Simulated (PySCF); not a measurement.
ZnHBr: excited-state calculation

ZnHBr, SMILES [ZnH][Br], computed with TDDFT (PBE)/ANO-RCC-MB, RKS, sfX2C (PySCF 2.14.0).

The geometry comes from this level: PBE0-D4/def2-TZVP.

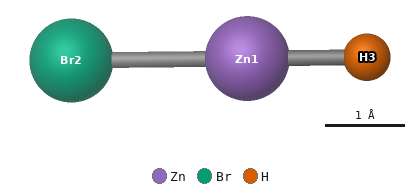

Fig. 1: The structure as given in the input (ball-and-stick view, seen on its broad side; atoms are numbered from 1 in the order of the input). Sticks mark near contacts. Bond lengths as drawn: Br–Zn 2.24 Å and H–Zn 1.52 Å.

Input (calc.py)
```python
from pyscf import gto, dft, tdscf

mol = gto.Mole()
mol.atom = '''
Zn  -0.193800  -0.111300  -0.118200
Br   1.589400   0.729900   0.948500
H   -1.406500  -0.683300  -0.843500
'''
mol.max_memory = 1860
mol.verbose = 3
mol.basis = 'ano-rcc-mb'
mol.spin = 0
mol.build()

mf = dft.RKS(mol, xc='pbe')
mf = mf.x2c()
mf.conv_tol = 1e-10
mf.grids.level = 4
mf.kernel()
if not mf.converged:
    mf = mf.newton().run(mf.mo_coeff, mf.mo_occ)

e_tot = mf.e_tot
print('E(%s) = %.9f' % ('PBE', e_tot))

td = tdscf.TDDFT(mf)
td.nstates = 3
td.kernel()
td.analyze()
roots = td.e * 27.211386
osc = td.oscillator_strength()
print('state   eV      nm      f')
for i, (w, f) in enumerate(zip(roots, osc), 1):
    print('%3d %9.4f %8.1f %9.5f' % (i, w, 1239.842 / w, f))
```

Machine: 1 thread of Arm Neoverse V2, 24 GiB of memory available, shared host.

Command:
```bash
OMP_NUM_THREADS=1 python calc.py
```

What the program printed
```
converged SCF energy = -4402.18364310392
E(PBE) = -4402.183643104
Excitation energies (eV)
[5.55871722 5.64184705 5.64184747]

** Singlet excitation energies and oscillator strengths **
state   eV      nm      f
  1    5.5587    223.0   0.00000
  2    5.6418    219.8   0.00000
  3    5.6418    219.8   0.00000
```

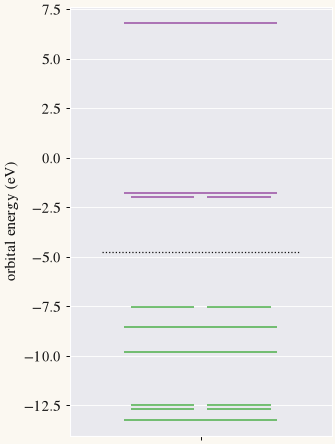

Fig. 2: Orbital energies near the frontier; the dotted line parts filled from empty levels, and levels within 0.02 eV of each other stand side by side. Highest filled −7.53 eV, lowest empty −1.97 eV, 5.56 eV apart.

Summary

- outcome: converged
- total energy: −4402.183643 hartree
- basis functions: 37
- HOMO: −7.53 eV
- LUMO: −1.97 eV
- dipole moment: 1.30 D
- lowest excitation: 5.56 eV
- wall time: 8.7 s
- peak memory: 0.31 GiB
